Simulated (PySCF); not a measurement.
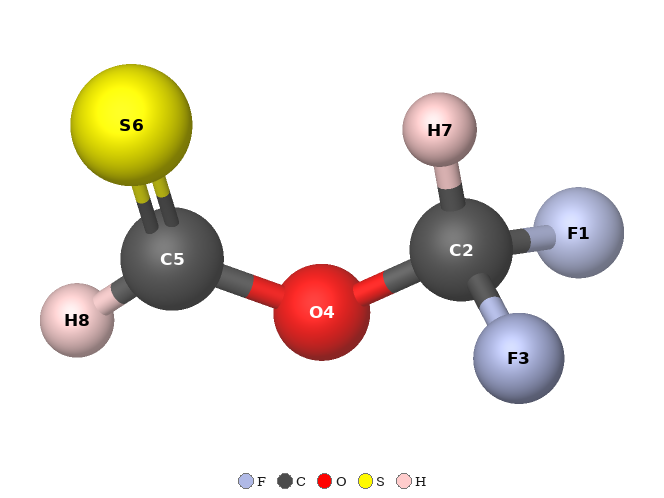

Geometry: an end point of a reaction path computed with GFN2-xTB. Electric field gradients from the ground-state density, B3LYP/pcJ-1 (PySCF 2.14.0), non-relativistic apart from any core potentials.

Give the largest field-gradient component, the quadrupole coupling constant and the asymmetry for 17O at O4 (Q = −25.6 mb), 33S at S6 (Q = −67.81 mb).

```csv
atom,V_zz (a.u.),e²qQ/h (MHz),η
O4,1.663,−10.01,0.31
S6,−2.663,42.4,0.01
```

The B3LYP/pcJ-1 indirect spin-spin coupling run behind this (8 atoms in its input) took 20 s of wall time on one thread of Intel Xeon 6975P-C, with a peak memory of 0.77 GiB. The host was shared with other jobs.
